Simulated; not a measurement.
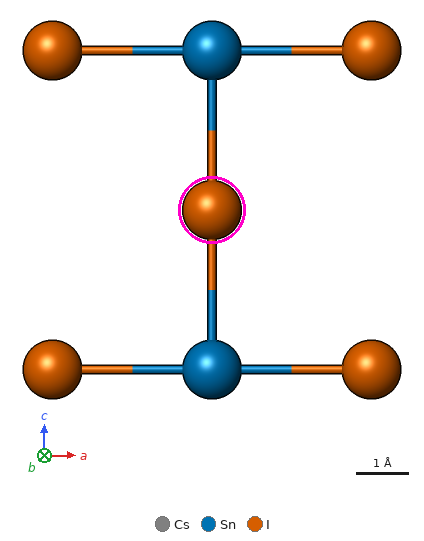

Perfect CsSnI$_{3}$. A ball-and-stick model of the atoms within 4.6 Å of one point, in a slice 5.0 Å thick across the line of sight, seen along the b axis.

Method: DFT, PBEsol, PAW, plane waves. (plane-wave cutoff 420 eV; k-point mesh 1 × 1 × 1; mesh shifted by (0.25, 0.25, 0.25); collinear spin) Fermi-Dirac smearing of 0.01 eV. A uniform background neutralises the charged cell. The axes drawn are those of the host's conventional cell.

An iodine atom is replaced by antimony at the ringed place, in charge state −1. The supercell has 40 sites, and the atoms are relaxed at the host's cell.

Q: How do the neighbours respond?

A: In the host the I atom has 2 Sn at 3.08 Å; the Sb atom ends with 2 Sn at 2.88 to 2.92 Å. Of the host's atoms, a caesium atom moves furthest from its site, by 0.75 Å. The Sb atom itself moves about 0.77 Å from where it was put, the exact value depending on how a shift of the host is counted. The cell's net moment is 1.00 μB.

The relaxed defect, seen from the same direction:

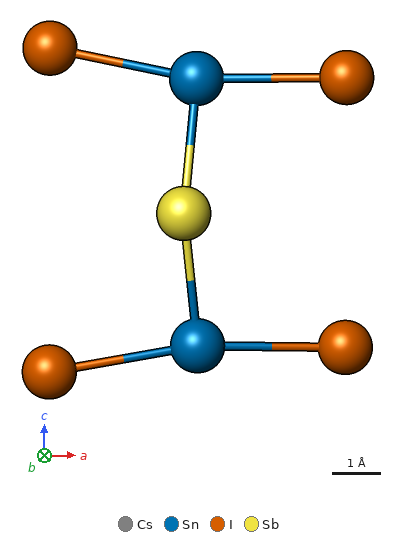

Limits of the set-up: the cell is charged, on a uniform background, and energies carry no finite-size correction.

The PBEsol relaxation behind this (40 atoms in its input) took 30 s of wall time on one NVIDIA GB200 GPU, with 8 threads of Arm Neoverse V2. Launch command: `dft run in.yaml --threads 8 --pin off --max-ram 118750MiB --runs-dir r --events-out ev --progress --plain --backend cuda --devices 0, --max-vram 170GiB`. The machine was shared, so the time is rough. The program was a development build.
